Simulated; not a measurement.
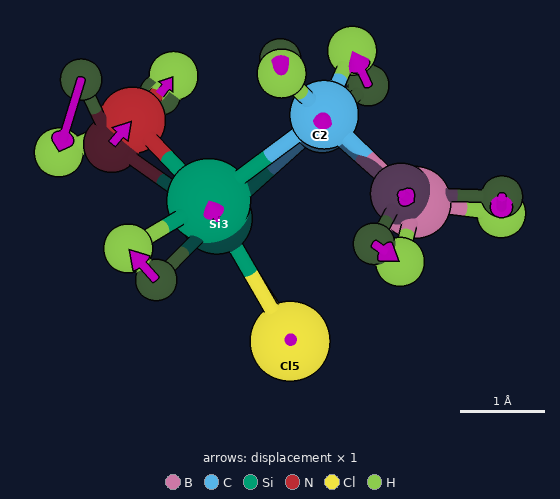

This is a relaxation of CH₇BClNSi (coarse preliminary run). The starting structure is drawn faded, the final one solid; purple arrows show the displacements, at their true length. The two geometries are superimposed by the best rigid fit.

The picture is a ball-and-stick view, seen from a free direction.

The start comes from a force field.

Method: RKS PBE-D4/def2-SVP.

Input
```yaml
crystal:
  periodic: [false, false, false]
  atoms:
    - {symbol: B, position_ang: [-0.459100, 1.674600, 1.001400]}
    - {symbol: C, position_ang: [-0.685500, 0.209100, 0.524600]}
    - {symbol: Si, position_ang: [0.716400, -0.289000, -0.582100]}
    - {symbol: N, position_ang: [0.669700, -2.011000, -0.996600]}
    - {symbol: Cl, position_ang: [0.744700, 0.848500, -2.339500]}
    - {symbol: H, position_ang: [0.432700, 2.055200, 1.628300]}
    - {symbol: H, position_ang: [-1.297100, 2.527000, 0.709700]}
    - {symbol: H, position_ang: [-1.591800, 0.119500, -0.046200]}
    - {symbol: H, position_ang: [-0.705500, -0.428500, 1.460700]}
    - {symbol: H, position_ang: [2.016700, -0.077300, 0.174300]}
    - {symbol: H, position_ang: [0.555000, -2.551200, -0.072400]}
    - {symbol: H, position_ang: [-0.319300, -2.132200, -1.428000]}
basis:
  gaussian: {orbitals: def2-SVP}
hamiltonian: {xc: pbe, dispersion: d4}
relax: {f_tol: 0.03, max_steps: 200}
```

Launched with:
```bash
dft run in.yaml --threads 4 --pin off --events-out ev --progress --plain --max-ram 10444MiB
```

Atoms of which element are displaced furthest, and by how much?

Answer. Hydrogen: up to 1.36 Å, against 0.64 Å for chlorine.

Describe the change and its energy.

Answer. The largest move after the best rigid fit is that of H11, 1.36 Å. By element the largest moves are H 1.36 Å, Cl 0.64 Å, N 0.38 Å, Si 0.34 Å, B 0.31 Å, C 0.29 Å. Some distances before and after: B1–H6 1.155 → 1.219 Å, N4–H12 1.086 → 1.024 Å, N4–H11 1.077 → 1.024 Å, Si3–N4 1.772 → 1.727 Å. Bond angles that change, for instance: Si3–N4–H12 103.0° → 119.3°, Si3–N4–H11 106.8° → 118.6°, H11–N4–H12 100.8° → 110.2°. Among other motions, groups turn about C2–Si3 by about 30°. Over 17 accepted moves (18 points after the start) the energy falls by 56.0 kJ/mol. The largest force component goes from 2.2 to 0.018 eV/Å. The line search rejected the trial step at point 7 of the run, counted from 0.

The run behind this (12 atoms in its input) took 25 s of wall time on 4 threads of Arm Neoverse V2. The host was shared, and the program was a development build.
